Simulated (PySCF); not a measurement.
# C6H10N2: runs on many settings

Aim: see how C6H10N2 (`CCCn1cccn1`) answers to the choice of functional, basis, grid and SCF options.

Programs: PySCF 2.14.0, with density-fitted response routines of our own. Each step states its level of theory. These are calculated values for one molecule in the gas phase, unless marked as measured. Atoms are numbered from 0 throughout.

### 1 The molecule as given

18 atoms, charge 0, multiplicity 1; geometry from: GFN2-xTB.

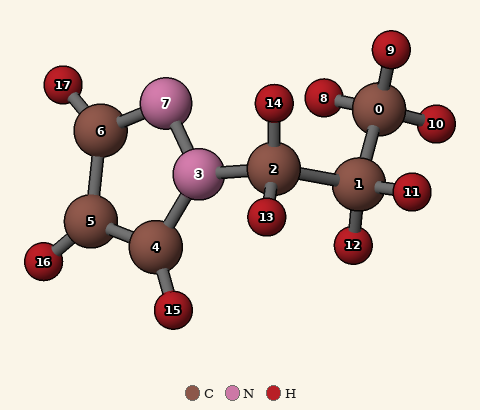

As it starts; carbon brown, nitrogen pink, hydrogen red, atoms numbered.

### 2 NMR shieldings: PBE0/pcSseg-1

Job settings and geometry (Å):

```
{"job": {"kind": "nmr", "xc": "PBE0", "basis": "pcSseg-1"}, "charge": 0, "multiplicity": 1}
C      1.871687     1.092426     0.602216
C      1.759533    -0.159601    -0.257373
C      0.665618    -1.101113     0.261039
N     -0.647076    -0.552921     0.059960
C     -1.397107    -0.619931    -1.057700
C     -2.550115     0.087899    -0.810170
C     -2.395469     0.555118     0.501101
N     -1.242964     0.161305     1.008038
H      0.906442     1.586605     0.677302
H      2.199494     0.834244     1.606435
H      2.587912     1.788065     0.172342
H      2.710137    -0.695991    -0.258432
H      1.528457     0.118260    -1.288432
H      0.723019    -2.064371    -0.254033
H      0.791741    -1.257897     1.334638
H     -1.071823    -1.160036    -1.924270
H     -3.379370     0.243193    -1.468940
H     -3.068875     1.151063     1.084623
```

Method: GIAO PBE0/pcSseg-1 NMR shielding, non-relativistic, gas phase.

The run is started by

```console
OMP_NUM_THREADS=1 python probes_run.py task.json out
```

One launch serves the whole session: the jobs run in the order shown.

Output:

```text
coarse grid: 14840 points
cycle   1  E = -343.5908328406  dE =  1.341e+00  |g| = 4.796e-01  |ddm| = 3.776e+00
cycle   2  E = -343.5453150733  dE =  4.552e-02  |g| = 6.789e-01  |ddm| = 9.622e-01
cycle   3  E = -343.6459624898  dE = -1.006e-01  |g| = 1.210e-01  |ddm| = 5.605e-01
cycle   4  E = -343.6490192137  dE = -3.057e-03  |g| = 4.308e-02  |ddm| = 1.316e-01
cycle   5  E = -343.6494439908  dE = -4.248e-04  |g| = 9.306e-03  |ddm| = 4.028e-02
cycle   6  E = -343.6494565494  dE = -1.256e-05  |g| = 5.251e-03  |ddm| = 9.855e-03
cycle   7  E = -343.6494623931  dE = -5.844e-06  |g| = 1.200e-03  |ddm| = 4.934e-03
final grid: 142952 points
cycle   8  E = -343.6951932760  dE = -4.680e-05  |g| = 8.251e-03  |ddm| = 3.323e-02
cycle   9  E = -343.6951886867  dE =  4.589e-06  |g| = 9.417e-03  |ddm| = 1.518e-02
cycle  10  E = -343.6952104205  dE = -2.173e-05  |g| = 1.557e-03  |ddm| = 8.342e-03
cycle  11  E = -343.6952109350  dE = -5.146e-07  |g| = 4.045e-04  |ddm| = 1.426e-03
cycle  12  E = -343.6952109683  dE = -3.324e-08  |g| = 1.000e-04  |ddm| = 3.332e-04
cycle  13  E = -343.6952109703  dE = -1.998e-09  |g| = 4.234e-05  |ddm| = 1.141e-04
cycle  14  E = -343.6952109706  dE = -3.527e-10  |g| = 1.636e-05  |ddm| = 4.486e-05
converged SCF energy = -343.6952109706

GIAO shielding tensors (ppm)
atom      isotropic    diamagn.    paramagn.     s11        s22        s33       span
  0 C      172.689     247.225     -74.536    159.660    173.900    184.508     24.848
  1 C      155.206     248.256     -93.050    143.540    151.691    170.386     26.846
  2 C      131.259     245.981    -114.721    112.929    123.743    157.105     44.176
  3 N       27.153     329.640    -302.487    -82.526     35.412    128.572    211.098
  4 C       55.846     252.143    -196.298    -20.842     51.123    137.256    158.098
  5 C       74.520     261.940    -187.420     -2.350     66.261    159.649    161.998
  6 C       45.002     252.647    -207.646    -42.831     44.812    133.024    175.855
  7 N      -82.524     322.072    -404.597   -308.640    -94.475    155.542    464.182
  8 H       30.286      31.138      -0.852     23.873     31.950     35.034     11.161
  9 H       30.802      29.540       1.261     27.328     27.890     37.186      9.858
 10 H       30.798      28.607       2.192     25.915     27.943     38.537     12.622
 11 H       30.061      30.097      -0.036     25.101     28.488     36.595     11.495
 12 H       30.193      32.135      -1.942     25.593     29.843     35.144      9.551
 13 H       27.439      30.787      -3.348     22.706     27.340     32.271      9.565
 14 H       27.629      30.619      -2.990     24.239     26.742     31.905      7.666
 15 H       24.360      32.524      -8.164     21.635     23.808     27.636      6.001
 16 H       25.239      31.862      -6.623     23.113     25.495     27.108      3.995
 17 H       24.180      30.765      -6.585     21.646     25.186     25.709      4.064
```

It took 26 s on 1 thread of Arm Neoverse V2, shared host; peak memory 0.91 GiB.

Shifts follow as δ = σ(reference) − σ, with reference shieldings (ppm) from runs at the same level and on the same kind of geometry: ¹H TMS 31.72, ¹³C TMS 186.9, ¹⁵N NH3 267.7. The references are single molecules in the gas phase, so shifts against H2O, NH3, PH3, H3PO4 or CFCl3 are not on the usual liquid scales and can be off by tens of ppm. Atoms listed in one row are averaged.

```csv
atoms,environment,σ (ppm),δ (ppm),δ scaled to CDCl3
C6,aromatic CH next to a ring nitrogen,45.0,141.9,136.6
C4,aromatic CH next to a ring nitrogen,55.8,131.1,126.0
C5,aromatic CH,74.5,112.4,107.8
C2,sp3 CH2 bonded to N,131.3,55.7,52.4
C1,sp3 CH2,155.2,31.7,29.0
C0,methyl carbon,172.7,14.2,12.0
H17,hydrogen on an aromatic CH next to a ring nitrogen,24.18,7.54,7.21
H15,hydrogen on an aromatic CH next to a ring nitrogen,24.36,7.36,7.04
H16,hydrogen on an aromatic CH,25.24,6.48,6.21
"H13, H14",hydrogen on an sp3 CH2 bonded to N,27.53,4.18,4.05
"H11, H12",hydrogen on an sp3 CH2,30.13,1.59,1.60
"H8, H9, H10",hydrogen on a methyl carbon,30.63,1.09,1.13
N7,pyridine-type nitrogen of an azole,-82.5,350.3,–
N3,pyrrole-type ring nitrogen,27.2,240.6,–
```

The scaled column applies a straight-line fit of computed shieldings to shifts measured in CDCl3 (root-mean-square error 0.16 ppm for H, 1.9 ppm for C).

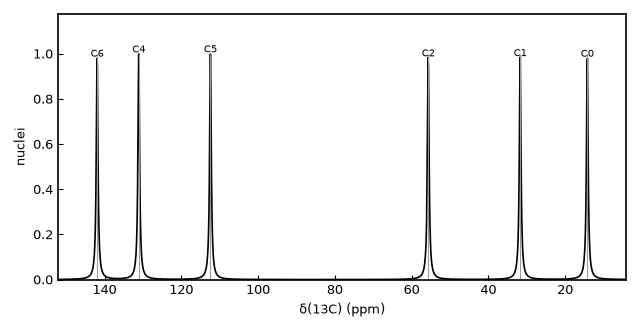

¹³C lines at the computed shifts, without couplings. Lines are broadened to a width of 0.51 ppm (Lorentzian).

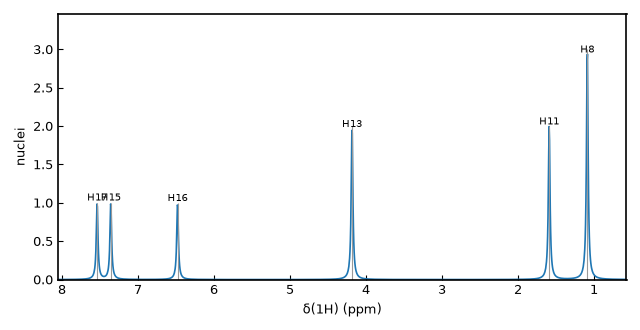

¹H lines at the computed shifts, without couplings. Lines are broadened to a width of 0.03 ppm (Lorentzian).

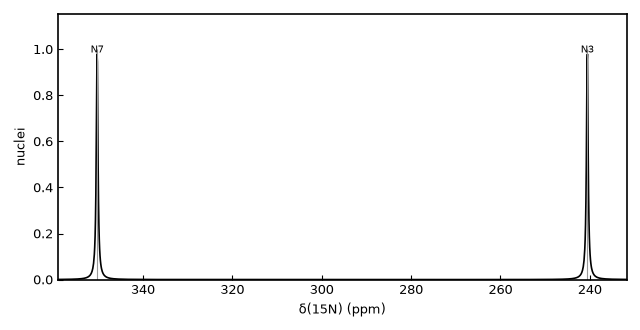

¹⁵N lines at the computed shifts, without couplings. Lines are broadened to a width of 0.44 ppm (Lorentzian).

Charges from the same density, by scheme (e):

```csv
atoms,Mulliken,IAO,Hirshfeld,ESP fit
C0,-0.28,-0.42,-0.12,-0.41
C1,-0.27,-0.25,-0.07,0.33
C2,0.04,-0.15,-0.01,-0.36
N3,-0.44,0.04,0.05,0.41
C4,0.23,-0.12,-0.03,-0.06
C5,-0.30,-0.25,-0.11,-0.55
C6,0.14,-0.08,-0.04,0.23
N7,-0.24,-0.26,-0.14,-0.58
```

Mulliken charges:

C0 -0.28; C1 -0.27; C2 0.04; N3 -0.44; C4 0.23; C5 -0.30; C6 0.14; N7 -0.24; H8 0.14; H9 0.11; H10 0.11; H11 0.12; H12 0.12; H13 0.12; H14 0.13; H15 0.09; H16 0.08; H17 0.09

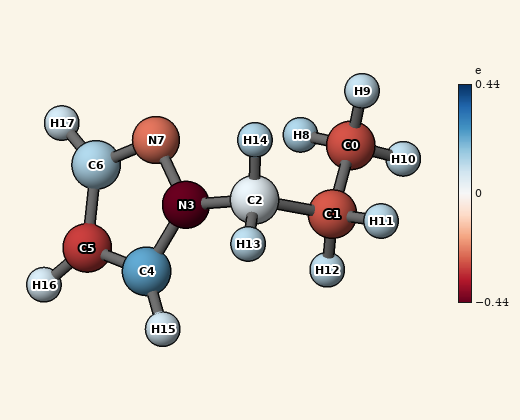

Mulliken charges, as colours on the atoms.

Mayer bond orders: C0–C1 1.05, C1–C2 1.03, C2–N3 0.89, N3–C4 1.14, C4–C5 1.45, C5–C6 1.34, C6–N7 1.51, N7–N3 1.21.

Ring of atoms N3, C4, C5, C6, N7: NICS(0) -13.6, NICS(1) -12.1, NICS(1)zz -31.8 ppm (means of both faces).

The fields below are evaluated on a grid from the run's orbitals.

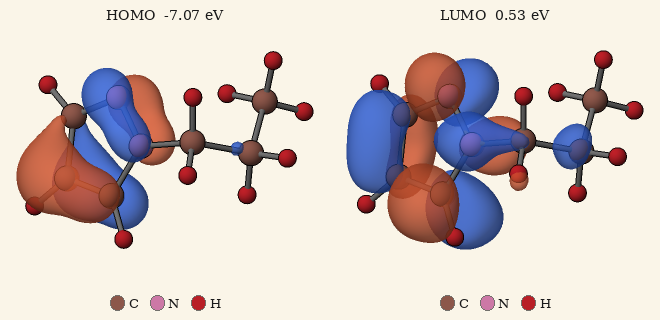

Frontier orbitals at PBE0/pcSseg-1; each surface holds 70 % of the orbital's density, blue and red mark the sign.

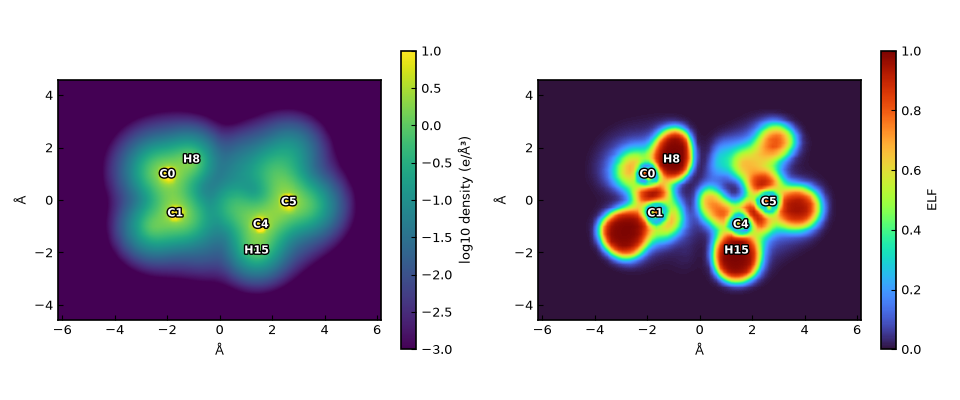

Density (left) and ELF (right) in a plane through or near 6 of the atoms.

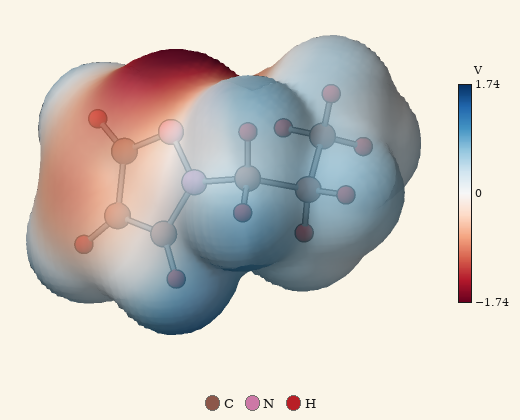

Electrostatic potential on the surface of density 0.002 e/bohr³; red is low, blue high. It runs from -1.74 V near N7 to 1.17 V near H15.

### 3 Ultraviolet spectrum: PBE0/def2-SVPD

The job, as its differences from that of step 2:

```diff
@@ -1,2 +1,2 @@
-{"job": {"kind": "nmr", "xc": "PBE0", "basis": "pcSseg-1"}, "charge": 0, "multiplicity": 1}
+{"job": {"kind": "uv", "xc": "PBE0", "basis": "def2-SVPD", "nstates": 6, "ntriplets": 2}, "charge": 0, "multiplicity": 1}
 C      1.871687     1.092426     0.602216
```

Method: TDDFT PBE0/def2-SVPD, vertical, gas phase, core orbitals frozen in the response.

Output:

```text
coarse grid: 14840 points
cycle   1  E = -343.4081308835  dE =  1.263e+00  |g| = 4.640e-01  |ddm| = 7.193e+00
cycle   2  E = -343.3610672114  dE =  4.706e-02  |g| = 6.668e-01  |ddm| = 2.056e+00
cycle   3  E = -343.4612026270  dE = -1.001e-01  |g| = 1.173e-01  |ddm| = 1.083e+00
cycle   4  E = -343.4641766885  dE = -2.974e-03  |g| = 4.198e-02  |ddm| = 2.456e-01
cycle   5  E = -343.4645953185  dE = -4.186e-04  |g| = 9.394e-03  |ddm| = 8.298e-02
cycle   6  E = -343.4646084265  dE = -1.311e-05  |g| = 5.249e-03  |ddm| = 2.744e-02
cycle   7  E = -343.4646145006  dE = -6.074e-06  |g| = 1.104e-03  |ddm| = 1.655e-02
final grid: 142952 points
cycle   8  E = -343.5093570127  dE = -5.239e-05  |g| = 7.845e-03  |ddm| = 1.775e-01
cycle   9  E = -343.5093523236  dE =  4.689e-06  |g| = 9.039e-03  |ddm| = 3.446e-02
cycle  10  E = -343.5093728860  dE = -2.056e-05  |g| = 1.609e-03  |ddm| = 1.600e-02
cycle  11  E = -343.5093734561  dE = -5.702e-07  |g| = 4.181e-04  |ddm| = 3.036e-03
cycle  12  E = -343.5093734935  dE = -3.742e-08  |g| = 9.577e-05  |ddm| = 1.061e-03
cycle  13  E = -343.5093734953  dE = -1.769e-09  |g| = 4.666e-05  |ddm| = 3.789e-04
cycle  14  E = -343.5093734958  dE = -4.572e-10  |g| = 1.596e-05  |ddm| = 1.331e-04
converged SCF energy = -343.5093734958

Static polarisability (au): isotropic 82.422, principal 65.165 82.304 99.796

Singlet excitations
state   eV       nm        f      main configurations
  1   6.5036    190.6   0.12378   H->L 0.64, H-1->L 0.24
  2   6.7635    183.3   0.03924   H-1->L 0.55, H->L 0.21, H-1->L+1 0.08
  3   6.7958    182.4   0.00793   H-2->L 0.86
  4   6.9178    179.2   0.02321   H->L+1 0.83
  5   7.0080    176.9   0.02623   H-1->L+1 0.83
  6   7.4885    165.6   0.02421   H->L+3 0.84

Triplet excitations (Tamm-Dancoff, eV): 4.7411 5.1776
```

Run time: 40 s. Hardware: 1 thread of Arm Neoverse V2, shared host; peak memory 0.97 GiB.

Frontier orbitals and where they lie:

```csv
orbital,eV,atoms
HOMO−3,-9.72,"C1 25 %, C0 23 %, H12 14 %"
HOMO−2,-8.13,"N7 64 %, C6 11 %, N3 9 %"
HOMO−1,-7.17,"C6 24 %, N7 22 %, N3 20 %"
HOMO,-7.11,"C5 34 %, C4 16 %, N3 15 %"
LUMO,0.37,"C4 19 %, N7 17 %, N3 16 %"
LUMO+1,0.82,"C1 14 %, C4 12 %, H12 10 %"
LUMO+2,1.42,"C0 20 %, H15 14 %, H9 11 %"
```

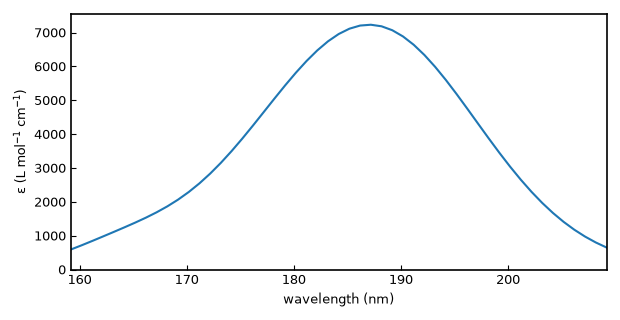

Absorption spectrum: each of the 6 states is a Gaussian band of 0.4 eV half-width at 1/e. Beyond the last state computed it falls off for lack of states.

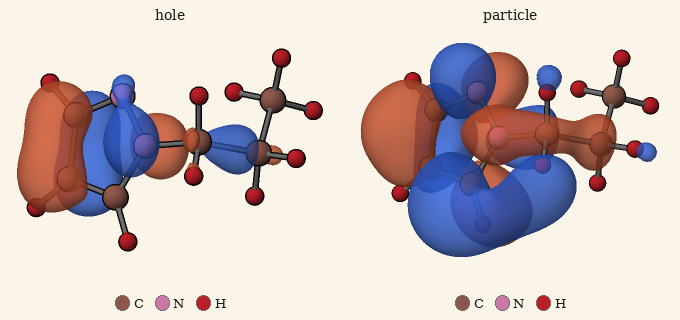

Leading natural transition orbitals of singlet state 1: the electron leaves the hole (left) for the particle orbital (right).

Ground-state properties from the same run:

```csv
property,computed
dipole moment (D),2.26
polarisability (Å³),12.21
HOMO–LUMO gap (eV),7.47
−ε(HOMO) (eV),7.11
```

### 4 NMR shieldings: PBE0/pcSseg-1

The job, as its differences from that of step 3:

```diff
@@ -1,2 +1,2 @@
-{"job": {"kind": "uv", "xc": "PBE0", "basis": "def2-SVPD", "nstates": 6, "ntriplets": 2}, "charge": 0, "multiplicity": 1}
+{"job": {"kind": "nmr", "xc": "PBE0", "basis": "pcSseg-1", "pop": true, "grid": 1}, "charge": 0, "multiplicity": 1}
 C      1.871687     1.092426     0.602216
```

With the program's defaults for keys left out, this is: GIAO PBE0/pcSseg-1 NMR shielding, non-relativistic, gas phase.

Output:

```text
final grid: 66040 points
cycle   1  E = -343.6378762347  dE =  1.342e+00  |g| = 4.743e-01  |ddm| = 3.776e+00
cycle   2  E = -343.5926860190  dE =  4.519e-02  |g| = 6.735e-01  |ddm| = 9.559e-01
cycle   3  E = -343.6918459463  dE = -9.916e-02  |g| = 1.189e-01  |ddm| = 5.580e-01
cycle   4  E = -343.6948055260  dE = -2.960e-03  |g| = 4.277e-02  |ddm| = 1.306e-01
cycle   5  E = -343.6952257510  dE = -4.202e-04  |g| = 9.286e-03  |ddm| = 4.004e-02
cycle   6  E = -343.6952382099  dE = -1.246e-05  |g| = 5.238e-03  |ddm| = 9.858e-03
cycle   7  E = -343.6952440621  dE = -5.852e-06  |g| = 1.169e-03  |ddm| = 4.954e-03
cycle   8  E = -343.6952443808  dE = -3.187e-07  |g| = 2.168e-04  |ddm| = 1.222e-03
cycle   9  E = -343.6952443913  dE = -1.048e-08  |g| = 7.099e-05  |ddm| = 2.332e-04
cycle  10  E = -343.6952443925  dE = -1.222e-09  |g| = 2.251e-05  |ddm| = 8.286e-05
cycle  11  E = -343.6952443926  dE = -9.902e-11  |g| = 7.605e-06  |ddm| = 2.101e-05
converged SCF energy = -343.6952443926

GIAO shielding tensors (ppm)
atom      isotropic    diamagn.    paramagn.     s11        s22        s33       span
  0 C      172.694     247.229     -74.536    159.663    173.921    184.497     24.835
  1 C      155.211     248.256     -93.044    143.533    151.709    170.391     26.858
  2 C      131.253     245.979    -114.726    112.924    123.727    157.107     44.183
  3 N       27.153     329.650    -302.497    -82.530     35.403    128.585    211.114
  4 C       55.837     252.147    -196.310    -20.849     51.115    137.245    158.094
  5 C       74.515     261.946    -187.431     -2.353     66.259    159.640    161.993
  6 C       44.996     252.642    -207.646    -42.836     44.806    133.018    175.853
  7 N      -82.517     322.073    -404.589   -308.624    -94.467    155.541    464.165
  8 H       30.286      31.139      -0.854     23.873     31.951     35.034     11.162
  9 H       30.801      29.541       1.260     27.327     27.890     37.187      9.860
 10 H       30.798      28.607       2.191     25.914     27.942     38.537     12.622
 11 H       30.061      30.098      -0.036     25.101     28.487     36.596     11.495
 12 H       30.193      32.135      -1.941     25.593     29.843     35.144      9.550
 13 H       27.438      30.786      -3.347     22.705     27.340     32.270      9.565
 14 H       27.628      30.619      -2.991     24.239     26.742     31.905      7.666
 15 H       24.360      32.524      -8.164     21.635     23.808     27.636      6.001
 16 H       25.239      31.862      -6.623     23.113     25.495     27.108      3.995
 17 H       24.180      30.765      -6.584     21.646     25.186     25.709      4.063
```

Wall time 15 s (1 thread of Arm Neoverse V2, shared host); peak memory 0.84 GiB.

This run: δ C6 141.9, C4 131.1, C5 112.4, C2 55.7, H17 7.54, H15 7.36 ppm.

(Part 1 of 2 ends here.)
